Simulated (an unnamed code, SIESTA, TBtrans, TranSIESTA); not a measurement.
# Green-function transport: Al chain with an O atom bridging one bond (relaxed at zero bias, lead layers held), part 3 of 5

Aim: how much does the transmission of Al chain with an O atom bridging one bond (relaxed at zero bias, lead layers held) hang on the level of theory, and what does each level cost? The current runs along the third cell vector; the first and last atoms are layers of the leads.

SIESTA 5.4.2, the unnamed code, TranSIESTA 5.4.2 and TBtrans 5.4.2; PBE, numerical atomic orbitals (DZP), PseudoDojo norm-conserving files converted to PSML; other levels are named step by step (the session's first sound run).

So far, transmission at the Fermi level: step 3 (the same cell by plane waves) 3.3e-4.

## (5) Self-consistent junction, 0 V, case PBE, DZP

This step: PBE, numerical atomic orbitals (DZP), PseudoDojo norm-conserving files converted to PSML; open system by non-equilibrium Green functions (TranSIESTA 5.4.2).

System of this step: Al chain with an O atom bridging one bond as built, then relaxed. The cell holds 13 atoms: 12 Al and 1 O. Its edges and angles: a = 9.000 Å, b = 9.000 Å, c = 29.000 Å, α = 90.0°, β = 90.0°, γ = 90.0°. Regions: left electrode layer, 4 atoms (4 Al); scattering region, 5 atoms (4 Al and 1 O); right electrode layer, 4 atoms (4 Al). Vacuum lies along a and b. The structure's axis is c.

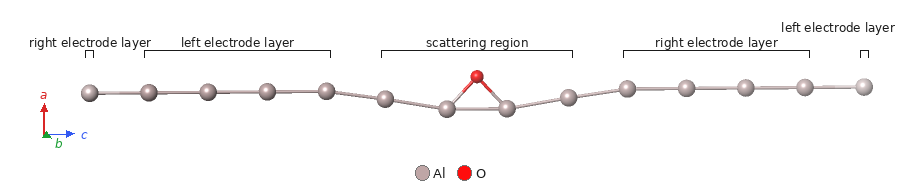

The cell of this step (aluminium light grey, oxygen red). Some periodic images of atoms are drawn too.

The scattering region is made self-consistent with the leads attached; the density comes from a contour in the complex plane, and the charge is free to flow in or out.

File DEV.fdf:

```
SystemLabel DEV
NumberOfAtoms 13
NumberOfSpecies 2
%block ChemicalSpeciesLabel
  1 13 Al
  2 8 O
%endblock ChemicalSpeciesLabel
LatticeConstant 1.0 Ang
%block LatticeVectors
  9.000000 0.000000 0.000000
  0.000000 9.000000 0.000000
  0.000000 0.000000 29.000000
%endblock LatticeVectors
AtomicCoordinatesFormat Ang
%block AtomicCoordinatesAndAtomicSpecies
  4.500000 4.500000 1.200000 1
  4.500000 4.500000 3.600000 1
  4.500000 4.500000 6.000000 1
  4.500000 4.500000 8.400000 1
  4.165775 4.500000 10.785714 1
  3.740552 4.499998 13.285010 1
  5.042047 4.499996 14.501866 2
  3.740151 4.500000 15.718018 1
  4.161304 4.500000 18.216467 1
  4.500000 4.500000 20.600000 1
  4.500000 4.500000 23.000000 1
  4.500000 4.500000 25.400000 1
  4.500000 4.500000 27.800000 1
%endblock AtomicCoordinatesAndAtomicSpecies
XC.Functional GGA
XC.Authors PBE
PAO.BasisSize DZP
PAO.EnergyShift 0.01 Ry
PAO.SplitNorm 0.15
Mesh.Cutoff 300 Ry
ElectronicTemperature 300 K
Spin non-polarized
MaxSCFIterations 200
SCF.MustConverge true
SCF.DM.Tolerance 0.002
SCF.H.Tolerance 0.03 eV
TS.SCF.DM.Tolerance 0.0001
TS.SCF.H.Tolerance 2.205e-04 Ry
SCF.Mixer.Method Pulay
SCF.Mixer.Weight 0.1
SCF.Mixer.History 10
WriteMullikenPop 1
%block kgrid.MonkhorstPack
  1 0 0 0.0
  0 1 0 0.0
  0 0 6 0.0
%endblock kgrid.MonkhorstPack
%block TS.Elecs
  Left
  Right
%endblock TS.Elecs
%block TS.Elec.Left
  HS ELEC.TSHS
  DM-init bulk
  chemical-potential Left
  semi-inf-direction -A3
  electrode-position 1
  bulk true
  Eta 0.0001 eV
  Out-of-core true
  tbt.Out-of-core false
%endblock TS.Elec.Left
%block TS.Elec.Right
  HS ELEC.TSHS
  DM-init bulk
  chemical-potential Right
  semi-inf-direction +A3
  electrode-position end -1
  bulk true
  Eta 0.0001 eV
  Out-of-core true
  tbt.Out-of-core false
%endblock TS.Elec.Right
%block TS.ChemPots
  Left
  Right
%endblock TS.ChemPots
%block TS.ChemPot.Left
  mu V/2
  contour.eq
    begin
      C-Left
      T-Left
    end
%endblock TS.ChemPot.Left
%block TS.Contour.C-Left
  part circle
  from -40.0 eV + V/2 to -10 kT + V/2
  points 25
  method g-legendre
%endblock TS.Contour.C-Left
%block TS.Contour.T-Left
  part tail
  from prev to inf
  points 10
  method g-fermi
%endblock TS.Contour.T-Left
%block TS.ChemPot.Right
  mu -V/2
  contour.eq
    begin
      C-Right
      T-Right
    end
%endblock TS.ChemPot.Right
%block TS.Contour.C-Right
  part circle
  from -40.0 eV - V/2 to -10 kT - V/2
  points 25
  method g-legendre
%endblock TS.Contour.C-Right
%block TS.Contour.T-Right
  part tail
  from prev to inf
  points 10
  method g-fermi
%endblock TS.Contour.T-Right
TS.Elecs.Neglect.Principal true
TS.Contours.Eq.Pole 2.5 eV
%block TS.Contours.nEq
  neq
%endblock TS.Contours.nEq
%block TS.Contour.nEq.neq
  part line
  from -|V|/2 - 5 kT to |V|/2 + 5 kT
  delta 0.02 eV
  method mid-rule
%endblock TS.Contour.nEq.neq
SaveElectrostaticPotential true
DM.UseSaveDM true
SolutionMethod transiesta
TS.Voltage 0 eV
TS.SCF.dQ.Converge false
TS.Contours.nEq.Eta 0.005 eV
```

Started as:

```bash
$ OMP_NUM_THREADS=1 mpirun -n 2 siesta DEV.fdf > dzp.scf0.out
```

The log of the run:

```text
[set-up: chosen lines alone; mixer, timer, moment and ruler lines and repeats of a warning are left out throughout]
                           *  WELCOME TO SIESTA  *
reinit: Reading from file DEV.fdf
reinit: System Label: DEV
# WARNING: This information might be incomplete!
siesta: System type = chain
initatomlists: Number of atoms, orbitals, and projectors:     13   169   229
redata: Spin configuration                          = none
redata: Mesh Cutoff                                 =   300.0000 Ry
redata: Max. number of SCF Iter                     =      200
Total number of electrons:    42.000000
siesta: k-grid: Number of k-points = 4
ts: Voltage                                         =    0.0000 Volts
ts: Electronic temperature                          =  300.000000 K
ts: Solution method                                 =    BTD
ts:           >> Electrodes <<
ts: >> Left
ts:   Semi-infinite direction for electrode         = negative wrt. E3
ts:   Chemical shift                                =    0.000000 eV
ts:   Electronic temperature                        =  300.000000 K
ts:   Bulk H, S in electrode region                 =    T
ts: >> Right
ts:   Semi-infinite direction for electrode         = positive wrt. E3
ts:   Chemical shift                                =    0.000000 eV
ts:   Electronic temperature                        =  300.000000 K
ts:   Bulk H, S in electrode region                 =    T
ts:            >> Residual contour <<
ts:    Number of poles                              =   16
ts:          >> Equilibrium contour <<
 Left principal cell is perfect!
 Right principal cell is perfect!
Attempting to read DM, EDM from TSDE file... Failed...
Attempting to read DM from file... Failed...
transiesta: Initialization run using siesta
InitMesh: MESH = 96 x 96 x 320 = 2949120
InitMesh: Mesh cutoff (required, used) =   300.000   314.456 Ry
[...]
iscf     Eharris(eV)        E_KS(eV)     FreeEng(eV)     dDmax    Ef(eV) dHmax(eV)
   scf:    1    -1168.405524    -1177.212418    -1177.279815  1.620848 -3.910628  9.872106
   scf:    2    -1156.910347    -1173.475638    -1173.539285  0.148720 -4.075386 21.419371
   scf:    3    -1183.059379    -1179.617365    -1179.680566  0.048837 -3.999529 13.327736
   scf:    4    -1182.823921    -1181.905787    -1181.970065  0.080095 -3.979694  2.739197
   scf:    5    -1181.237079    -1181.816080    -1181.880562  0.029044 -3.962747  2.304255
   scf:    6    -1182.067149    -1182.065390    -1182.129935  0.018850 -3.960771  0.900274
   scf:    7    -1182.030710    -1182.090333    -1182.156092  0.019941 -3.941323  0.564579
   scf:    8    -1182.119833    -1182.108345    -1182.174052  0.012370 -3.946502  0.364148
   scf:    9    -1182.069326    -1182.102963    -1182.168235  0.019720 -3.963768  0.437739
   scf:   10    -1182.027508    -1182.095407    -1182.161231  0.014865 -3.962177  0.508815
   scf:   11    -1182.048190    -1182.075042    -1182.141254  0.006190 -3.965685  0.928104
   scf:   12    -1182.124774    -1182.117470    -1182.183111  0.011106 -3.980375  0.060716
   scf:   13    -1182.117576    -1182.117602    -1182.183216  0.002932 -3.987814  0.045796
   scf:   14    -1182.117664    -1182.117650    -1182.183257  0.000764 -3.991330  0.011515
SCF Convergence by DM+H criterion
max |DM_out - DM_in|         :     0.0007641480
max |H_out - H_in|      (eV) :     0.0115153135
SCF cycle converged after 14 iterations
[...]
*  WELCOME TO TRANSIESTA  *
[...]
transiesta: Initializing bulk DM in electrodes.
[...]
transiesta: Charge distribution, target =     42.00000
Total charge                  [Q]  :     41.95029
Device                        [D]  :     16.63447
Left                          [E1] :    10.71241
Left                 / device [C1] :     1.30098
Right                         [E2] :    10.71241
Right                / device [C2] :     1.30244
Other                         [O]  :      1.28759
Excess charge                [dQ]  : -4.97068E-02
ts-q:         D        E1        C1        E2        C2         dQ
ts-q:    16.725    10.712     1.120    10.712     1.118 -0.325E+00
[...]
iscf     Eharris(eV)        E_KS(eV)     FreeEng(eV)     dDmax    Ef(eV) dHmax(eV)
ts-scf:    1    -1420.829622    -1424.494532    -1424.494532  0.206145 -3.991330  1.637032
ts-q:    17.472    10.712     1.355    10.712     1.351  0.890E+00
ts-scf:    2    -1433.802419    -1431.040647    -1431.040647  0.152844 -3.991330  4.877982
ts-q:    16.835    10.712     1.246    10.712     1.244  0.364E-01
ts-scf:    3    -1423.227896    -1427.587042    -1427.587042  0.073590 -3.991330  0.411054
ts-q:    16.733    10.712     1.249    10.712     1.250 -0.559E-01
ts-scf:    4    -1426.936757    -1427.279932    -1427.279932  0.023998 -3.991330  0.265153
ts-q:    16.721    10.712     1.279    10.712     1.262 -0.253E-01
ts-scf:    5    -1427.882880    -1427.584257    -1427.584257  0.029008 -3.991330  0.273558
ts-q:    16.717    10.712     1.283    10.712     1.282 -0.536E-02
ts-scf:    6    -1427.948827    -1427.768572    -1427.768572  0.018054 -3.991330  0.041936
ts-q:    16.713    10.712     1.281    10.712     1.282 -0.118E-01
ts-scf:    7    -1427.486625    -1427.628704    -1427.628704  0.010564 -3.991330  0.082960
ts-q:    16.704    10.712     1.283    10.712     1.282 -0.179E-01
ts-scf:    8    -1427.691612    -1427.660900    -1427.660900  0.003790 -3.991330  0.039219
ts-q:    16.713    10.712     1.289    10.712     1.288  0.207E-02
ts-scf:    9    -1427.945038    -1427.802001    -1427.802001  0.005163 -3.991330  0.062722
ts-q:    16.698    10.712     1.280    10.712     1.280 -0.291E-01
ts-scf:   10    -1427.294166    -1427.551524    -1427.551524  0.007086 -3.991330  0.091097
ts-q:    16.709    10.712     1.286    10.712     1.286 -0.756E-02
ts-scf:   11    -1427.888103    -1427.718702    -1427.718702  0.004563 -3.991330  0.017066
ts-q:    16.706    10.712     1.285    10.712     1.285 -0.113E-01
ts-scf:   12    -1427.674414    -1427.696833    -1427.696833  0.000490 -3.991330  0.002946
ts-q:    16.706    10.712     1.285    10.712     1.285 -0.112E-01
ts-scf:   13    -1427.697785    -1427.697307    -1427.697307  0.000061 -3.991330  0.003083
ts-q:    16.707    10.712     1.285    10.712     1.285 -0.108E-01
ts-scf:   14    -1427.701653    -1427.699445    -1427.699445  0.000051 -3.991330  0.000251
SCF Convergence by DM+H criterion
max |DM_out - DM_in|         :     0.0000514525
max |H_out - H_in|      (eV) :     0.0002512212
     Q(TS) - Q(dev)          :    -0.0107525033
SCF cycle converged after 14 iterations
[...]
siesta: E_KS(eV) =            -1181.9175
[...]
Max    0.253485    constrained
[...]
Max    0.253485    constrained
[...]
transiesta: Charge distribution, target =     42.00000
Total charge                  [Q]  :     41.98925
Device                        [D]  :     16.70688
Left                          [E1] :    10.71241
Left                 / device [C1] :     1.28510
Right                         [E2] :    10.71241
Right                / device [C2] :     1.28486
Other                         [O]  :      1.28759
Excess charge                [dQ]  : -1.07525E-02
[...]
siesta: Final energy (eV):
siesta:  Band Struct. =    -332.868555
siesta:       Kinetic =     545.107410
siesta:       Hartree =     935.327034
siesta:         Edftu =       0.000000
siesta:       Eso     =       0.000000
siesta:    Ext. field =       0.000000
siesta:         Exch. =    -391.131467
siesta:         Corr. =     -44.979108
siesta:     Bulk bias =       0.000000
siesta:   Exch.-corr. =    -436.110576
siesta:  Ion-electron =   -2310.758921
siesta:       Ion-ion =      84.517520
siesta:       Ekinion =       0.000000
siesta: D3 dispersion =       0.000000
siesta:         Total =   -1181.917532
ts:         E-dN  =       0.000000
ts:     Band Stru =    -176.408221
ts:       Kinetic =     390.321557
ts:      Ion-elec =   -2401.754981
ts:         Total =   -1427.699445
siesta:         Fermi =      -3.991330
siesta: Atomic forces (eV/Ang):
siesta:      1    0.000648    0.000000    0.001095
siesta:      2    0.005052    0.000000    0.000398
siesta:      3    0.063800    0.000000    0.035713
siesta:      4    0.160472   -0.000000    0.064508
siesta:      5   -0.246737    0.000000   -0.173310
siesta:      6    0.033276    0.000000    0.014810
siesta:      7   -0.038119    0.000002   -0.001319
siesta:      8    0.032425   -0.000000   -0.021581
siesta:      9   -0.253485   -0.000000    0.172730
siesta:     10    0.166399    0.000000   -0.057280
siesta:     11    0.064674   -0.000000   -0.035189
siesta:     12    0.005120   -0.000000    0.000098
siesta:     13    0.000655    0.000000   -0.000619
siesta: ----------------------------------------
siesta:    Tot   -0.005820    0.000001    0.000054
[...]
WARNING: BASIS_ENTHALPY and BASIS_HARRIS_ENTHALPY files are deprecated. They will be removed in future releases.
[...]
Mulliken Atomic Populations:
Atom #   charge [q] valence [e]  Species
     1     0.000000    3.000000  Al
     2    -0.000001    3.000001  Al
     3    -0.001306    3.001306  Al
     4     0.002555    2.997445  Al
     5     0.027101    2.972899  Al
     6     0.169281    2.830719  Al
     7    -0.384219    6.384219  O
     8     0.169252    2.830748  Al
     9     0.026721    2.973279  Al
    10     0.002689    2.997311  Al
    11    -0.001321    3.001321  Al
    12    -0.000001    3.000001  Al
    13    -0.000000    3.000000  Al
--------------------
 Total     0.010753
[...]
dhscf: Vacuum level (max, mean) =    0.329163   -0.154250 eV
[...]
Job completed
Job completed
```

This step gave:

```
orbitals                         : 169
excess charge of the open region : -0.0108 e
```

The open region is not held to a fixed charge; it ends 0.011 electron under neutrality, which is small.

## (6) Transmission at zero bias, case PBE, DZP

This step: PBE, numerical atomic orbitals (DZP), PseudoDojo norm-conserving files converted to PSML; open system by non-equilibrium Green functions (TBtrans 5.4.2).

T(E) comes from the Green function of the saved Hamiltonian with both leads attached, energy by energy.

File TBT.fdf:

```
TS.Voltage 0 eV
%block TBT.k
  1 0 0 0.0
  0 1 0 0.0
  0 0 1 0.0
%endblock TBT.k
%block TBT.Contour.line
  from -2.0125 eV to 2.0125 eV
  delta 0.025 eV
  method mid-rule
%endblock TBT.Contour.line
TBT.T.Bulk true
TBT.DOS.Gf true
TBT.T.Eig 3
TBT.Elecs.Eta 0.0001 eV
TBT.DOS.A true
TBT.Current.Orb true
%include DEV.fdf
```

Started as:

```bash
$ OMP_NUM_THREADS=1 mpirun -n 2 tbtrans TBT.fdf > dzp.tbt0.out
```

The log of the run:

```text
[set-up: chosen lines alone; mixer, timer, moment and ruler lines and repeats of a warning are left out throughout]
                           *  WELCOME TO TBtrans  *
reinit: Reading from file TBT.fdf
reinit: System Label: DEV
tbt: Number of transport k-points = 1
tbt: Electronic temperature (reference)             =  300.0000 K
tbt: No applied bias
tbt:           >> Electrodes <<
tbt: >> Left
tbt:   Chemical shift                               =    0.000000 eV
tbt:   Electronic temperature                       =  300.000000 K
tbt:   Electrode self-energy imaginary Eta          =  0.1000E-03 eV
tbt: >> Right
tbt:   Chemical shift                               =    0.000000 eV
tbt:   Electronic temperature                       =  300.000000 K
tbt:   Electrode self-energy imaginary Eta          =  0.1000E-03 eV
ts:              >> TBtrans contour <<
 Left principal cell is perfect!
 Right principal cell is perfect!
Region (5): [A]-device
  [ 5 -- 9 ]
  [ 1 -- 4 ]
  [ 5 -- 9 ]
  [ 10 -- 13 ]
  [ 5 -- 9 ]
Region (2): [TRI] device region
tbt: Estimated file size of DEV.TBT.nc: 2.752 MB
[...]
Currents (ensure entire Fermi function window):
Left -> Right, V [V] / I [A]:  0.00000     V /  0.00000     A
Left -> Right, V [V] / P [W]:  0.00000     V /  0.00000     W
```

Numbers from this step:

| Quantity | Value |
| --- | --- |
| transmission at the Fermi level | 0.009572 |
| open channels of the lead | 1.998 |
| conductance | 0.009534 G₀ |
| thermopower | 36.76 μV/K |

One spin; set to 0 where a lead has no channel. The transmission by energy, zero at the Fermi level:

```
energy (eV)  transmission
    -2.0000         0.153
    -1.7500         0.123
    -1.5000        0.0778
    -1.2500             0
    -1.0000             0
    -0.7500             0
    -0.5000             0
    -0.2500        0.0172
     0.0000       0.00957
     0.2500        6.3e-5
     0.5000        0.0641
     0.7500          1.01
     1.0000         0.694
     1.2500         0.990
     1.5000          1.23
     1.7500          1.48
     2.0000          1.71
```

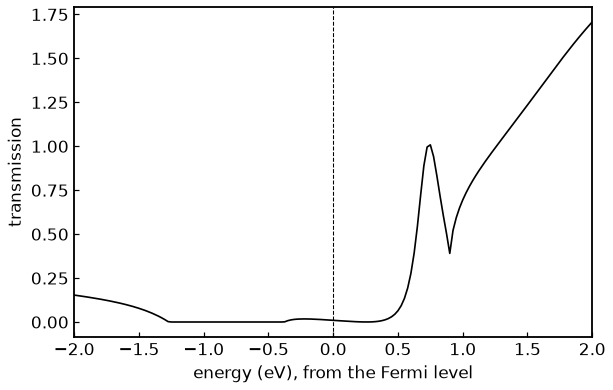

Transmission against energy.

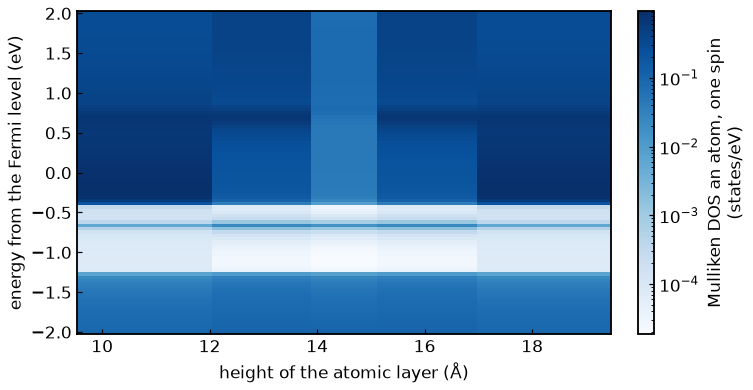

Mulliken DOS an atom, one spin over height of the atomic layer and energy from the Fermi level.

One spin. Open channels of the lead against energy, zero at the Fermi level:

```
energy (eV)  open channels of the lead
    -2.0000                      1.000
    -1.7500                      1.000
    -1.5000                      1.000
    -1.2500                     4.0e-6
    -1.0000                     1.1e-8
    -0.7500                     3.1e-9
    -0.5000                     1.5e-8
    -0.2500                       2.00
     0.0000                       2.00
     0.2500                       2.00
     0.5000                       2.00
     0.7500                       2.00
     1.0000                       3.00
     1.2500                       3.00
     1.5000                       3.00
     1.7500                       3.00
     2.0000                       3.00
```

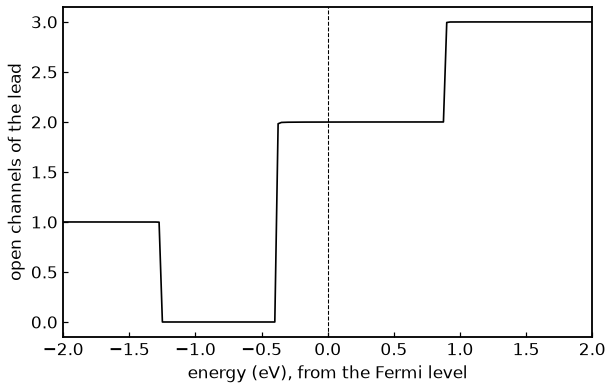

Open channels of the lead against energy.

The density of states, device has structure finer than the step of the table below, so its rows give means over 0.25 eV, whole bins alone (the curve runs from -2 to 2 eV). Peaks (eV: height): -0.175: 2.28, 0.700: 2.86.

One spin; device region. Table of density of states, device by energy, zero at the Fermi level; means over each step:

```
energy (eV)  density of states, device (states/eV)
      -1.75                                  0.406
      -1.50                                  0.281
      -1.25                                 0.0567
      -1.00                                 2.5e-4
      -0.75                                 0.0115
      -0.50                                 0.0270
      -0.25                                   2.03
       0.00                                   2.16
       0.25                                   1.98
       0.50                                   2.11
       0.75                                   2.38
       1.00                                   1.58
       1.25                                   1.56
       1.50                                   1.53
       1.75                                   1.52
```

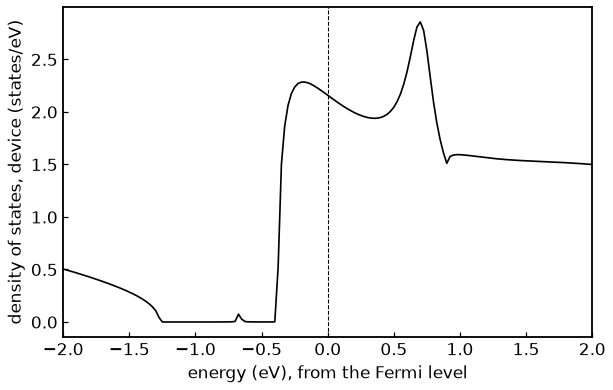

Density of states, device, plotted against energy.

The eigenchannel transmission by energy, zero at the Fermi level:

```
energy (eV)  channel 1  channel 2  channel 3
    -2.0000      0.153    1.1e-10    1.3e-13
    -1.7500      0.123    1.2e-10    1.3e-13
    -1.5000     0.0778    1.2e-10    1.3e-13
    -1.2500     4.4e-8    1.2e-10    1.4e-13
    -1.0000     5.3e-9    1.1e-10    7.5e-13
    -0.7500     4.4e-8    9.9e-11    7.6e-12
    -0.5000     1.2e-8    3.1e-10    9.4e-11
    -0.2500     0.0120    0.00516     1.3e-8
     0.0000    0.00748    0.00209     2.4e-8
     0.2500     3.0e-5     2.2e-5     1.1e-5
     0.5000     0.0617    0.00244     2.8e-8
     0.7500      0.993     0.0151     2.1e-8
     1.0000      0.605     0.0494     0.0395
     1.2500      0.800      0.123     0.0673
     1.5000      0.898      0.248     0.0883
     1.7500      0.955      0.414      0.113
     2.0000      0.985      0.579      0.144
```

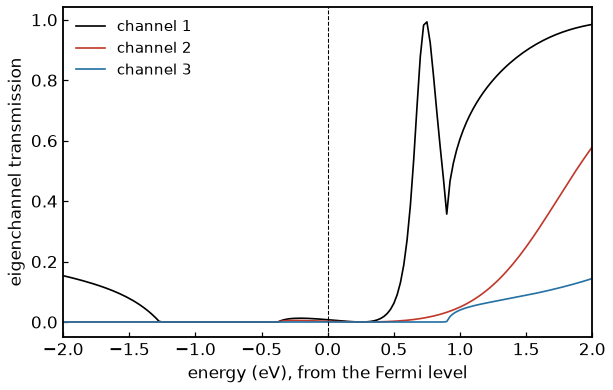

Eigenchannel transmission against energy.

The conductance is 0.00953 G0. The largest eigenchannels at the Fermi level pass 0.0075 and 0.0021. The thermopower is positive, since T(E) falls through the Fermi level. By hand: With G0 = 2e²/h = 77.48 µS, G = 0.00953 × 77.48 µS = 0.739 µS, a resistance of 1.35 MΩ. Mott's formula S = −(π²k²T/3e) d ln T/dE has the factor 7.33 µV/K × eV at 300 K; T(−0.05 eV) = 0.01201 and T(+0.05 eV) = 0.007090 give a slope of -5.27 per eV and S ≈ 38.6 µV/K, against 36.8 from the full integral.

(Continued in part 4 of 5.)

[Logs are printed without paths, hosts, clocks, repeated set-up lines and the standing remarks that a program may print on its own settings, such as how far it seeks lower states.]

[Hosts, paths, dates, database ids (printed as entryN), source tags and the programs' standing remarks are cut or masked in the printed files.]

[The hand estimate by Mott's formula is printed only where it lies within 25 % of the full integral.]
